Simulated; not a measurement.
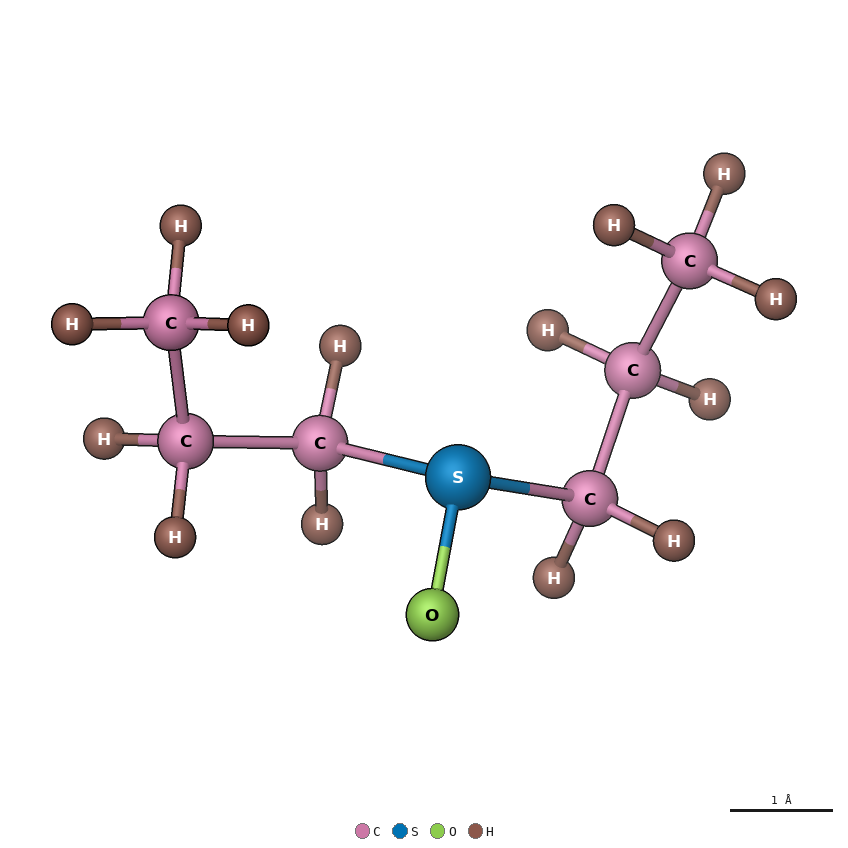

Starting geometry of the run.

Input:

```yaml
crystal:
  periodic: [false, false, false]
  atoms:
    - {symbol: C, position_ang: [-1.515340, 0.093347, 2.437411]}
    - {symbol: C, position_ang: [-0.952502, -1.152757, 1.771987]}
    - {symbol: C, position_ang: [-1.355875, -1.308583, 0.315527]}
    - {symbol: S, position_ang: [-0.834775, 0.028132, -0.791562]}
    - {symbol: O, position_ang: [-1.322482, -0.350012, -2.143254]}
    - {symbol: C, position_ang: [0.938261, -0.340671, -0.775007]}
    - {symbol: C, position_ang: [1.663341, 0.505598, -1.807211]}
    - {symbol: C, position_ang: [1.681618, 1.988543, -1.477973]}
    - {symbol: H, position_ang: [-1.245428, 0.126324, 3.494791]}
    - {symbol: H, position_ang: [-2.606435, 0.112701, 2.370379]}
    - {symbol: H, position_ang: [-1.144023, 1.006601, 1.967651]}
    - {symbol: H, position_ang: [-1.304172, -2.041532, 2.306115]}
    - {symbol: H, position_ang: [0.137921, -1.168251, 1.862835]}
    - {symbol: H, position_ang: [-0.982238, -2.235130, -0.129767]}
    - {symbol: H, position_ang: [-2.444702, -1.304144, 0.208292]}
    - {symbol: H, position_ang: [1.035383, -1.407765, -0.996611]}
    - {symbol: H, position_ang: [1.309025, -0.145395, 0.236093]}
    - {symbol: H, position_ang: [1.191190, 0.338379, -2.779586]}
    - {symbol: H, position_ang: [2.688036, 0.130041, -1.889728]}
    - {symbol: H, position_ang: [0.671233, 2.401990, -1.436086]}
    - {symbol: H, position_ang: [2.156633, 2.174224, -0.510206]}
    - {symbol: H, position_ang: [2.235323, 2.548360, -2.234111]}
basis:
  gaussian: {orbitals: def2-SVP}
hamiltonian: {xc: {name: r2SCAN}, dispersion: rvv10}
md: {timestep: 0.5 fs, n_steps: 20, ensemble: nve, temperature: 300, initial_velocities: maxwell_boltzmann, seed: 244}
```

Command:

```sh
dft run in.yaml --threads 4 --pin off --events-out ev --progress --plain --max-ram 63488MiB --backend cuda --devices 0, --max-vram 37GiB
```

Output (its end):

```
mean field -19313.19799644 eV, -709.7469354135 hartree, gradient 2.5e-5 eV, S^2 0.000000; 1 other end points of the search recorded, 0 dependent functions left out
the calculation of the forces begins
reference -19313.19800954 eV, -709.7469358949 hartree; 37, 37 occupied and 149, 149 virtual orbitals, 2108 factors
md step    20: t =    10.00 fs  T =   194.8 K  F+E_penalty+E_count = -19313.19799644 eV  E_kin = 0.503475 eV  conserved = -19312.69452107 eV  (32 SCF iters)
Total energy: -19313.19800954 eV, -709.7469358949 hartree
Atom 0 at    -1.530402     0.102015     2.465002 Å, force     1.667800    -0.093256     1.302155 eV/Å
Atom 1 at    -1.020008    -1.168601     1.771089 Å, force    -0.402436     0.494773    -0.103199 eV/Å
Atom 2 at    -1.361482    -1.316790     0.307707 Å, force     0.557833     0.257653     0.023850 eV/Å
Atom 3 at    -0.785382     0.035956    -0.776401 Å, force    -1.562787     0.712422    -0.497051 eV/Å
Atom 4 at    -1.352953    -0.365444    -2.137551 Å, force     0.496182     0.147171     0.322070 eV/Å
Atom 5 at     0.952683    -0.329805    -0.807201 Å, force     0.601595    -0.282287    -0.184842 eV/Å
Atom 6 at     1.696369     0.493877    -1.850933 Å, force    -0.074485     0.539680     0.929880 eV/Å
Atom 7 at     1.633398     1.995790    -1.483366 Å, force    -0.073540    -0.301503    -1.318552 eV/Å
Atom 8 at    -1.180568     0.035932     3.534751 Å, force    -0.141953     0.193810    -0.648642 eV/Å
Atom 9 at    -2.595185     0.247843     2.564034 Å, force    -0.867674    -0.284203    -0.465400 eV/Å
Atom 10 at    -1.099619     1.028563     2.065992 Å, force     0.037674     0.087034    -0.211647 eV/Å
Atom 11 at    -1.433730    -1.997980     2.333873 Å, force    -0.245120    -0.739739     0.122384 eV/Å
Atom 12 at     0.069925    -1.285196     1.859052 Å, force     0.171620     0.262146     0.274747 eV/Å
Atom 13 at    -0.950540    -2.214514    -0.157895 Å, force     0.125593    -0.430296    -0.072451 eV/Å
Atom 14 at    -2.414358    -1.290448     0.070360 Å, force    -0.856433    -0.017138     0.051862 eV/Å
Atom 15 at     0.985703    -1.413001    -0.985374 Å, force     0.397786    -0.191486    -0.090992 eV/Å
Atom 16 at     1.398203    -0.069868     0.161007 Å, force    -0.134395    -0.228750     0.446828 eV/Å
Atom 17 at     1.329045     0.266978    -2.842800 Å, force    -0.412228     0.053462    -0.627948 eV/Å
Atom 18 at     2.717888     0.107398    -1.802667 Å, force     0.473670     0.173034    -0.154202 eV/Å
Atom 19 at     0.612987     2.396353    -1.504526 Å, force    -0.254665    -0.144194    -0.034695 eV/Å
Atom 20 at     2.017367     2.177923    -0.500777 Å, force     0.402669     0.025972     1.123183 eV/Å
Atom 21 at     2.213139     2.649656    -2.153750 Å, force     0.093295    -0.234305    -0.187338 eV/Å
Dipole moment:     0.452910    -0.071180     0.735643 e Å
```

Self-consistency was reached.

A run of the calculation behind this (22 atoms in its input) took 23 s (wall time) on one NVIDIA H100 GPU, with 4 threads of AMD EPYC 7R13. The host and GPU were shared, and the program was a development build.
